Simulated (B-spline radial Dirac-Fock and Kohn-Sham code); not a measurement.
The dubnium atom. Method: the relativistic binary-encounter-Bethe model (direct ionisation alone) (computed with a B-spline radial atomic code). The model is low by up to a factor of two for deep shells of heavy atoms.

Before looking at the plot, say what to expect. Its caption: Inner-shell ionisation cross sections by electron impact.

M2 (bound by 8.080 keV) is largest at 50 keV among the points computed, 310 b; M4 (bound by 5.546 keV) is largest at 30 keV among the points computed, 1350 b; M5 (bound by 5.213 keV) is largest at 30 keV among the points computed, 2310 b.

Here it is:

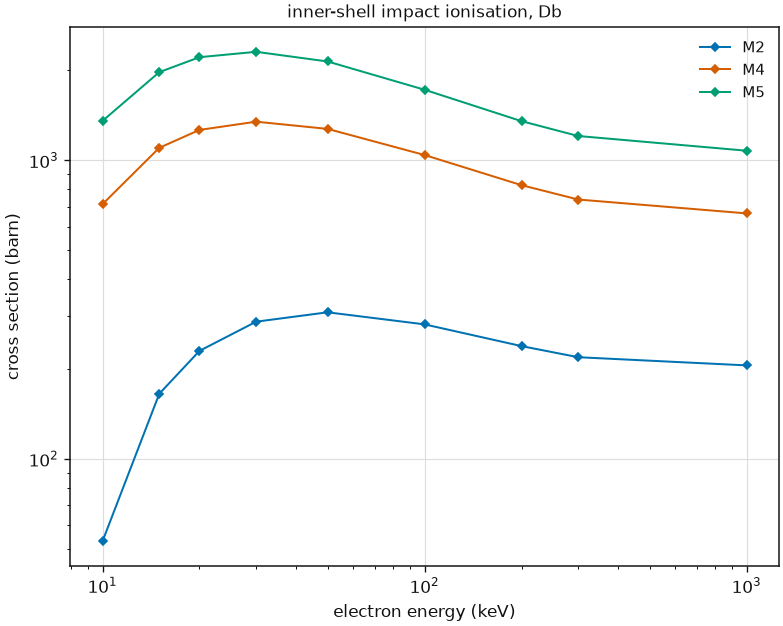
